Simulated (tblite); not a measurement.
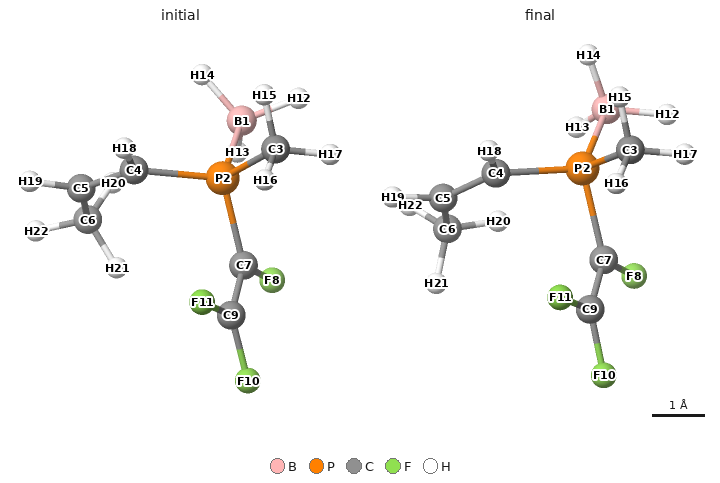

The structure of C₆H₁₁BF₃P before (left) and after (right) a relaxation, at one scale.

A ball-and-stick model, seen from a free direction.

Theory: tblite 0.8.0, GFN2-xTB geometry optimisation, gas phase. 

**Summarise the run.**

After 122 geometry steps the energy has fallen by 0.684 eV. H20 moves most after the best rigid fit: 0.96 Å. By element the largest moves are H 0.96 Å, B 0.28 Å, P 0.26 Å, C 0.20 Å, F 0.20 Å. Some distances before and after: P2–C7 1.795 → 1.848 Å, C9–F11 1.365 → 1.328 Å, C9–F10 1.354 → 1.324 Å, P2–C3 1.806 → 1.833 Å. Among the angles between lasting bonds that change: B1–P2–C4 110.3° → 121.9°, C4–P2–C7 111.0° → 101.7°, C3–P2–C7 109.2° → 100.2°. Among other motions, groups turn about C5–C6 by about 55°, B1–P2 by about 30°. The run took 1 s on 1 thread of Arm Neoverse V2 (shared host).
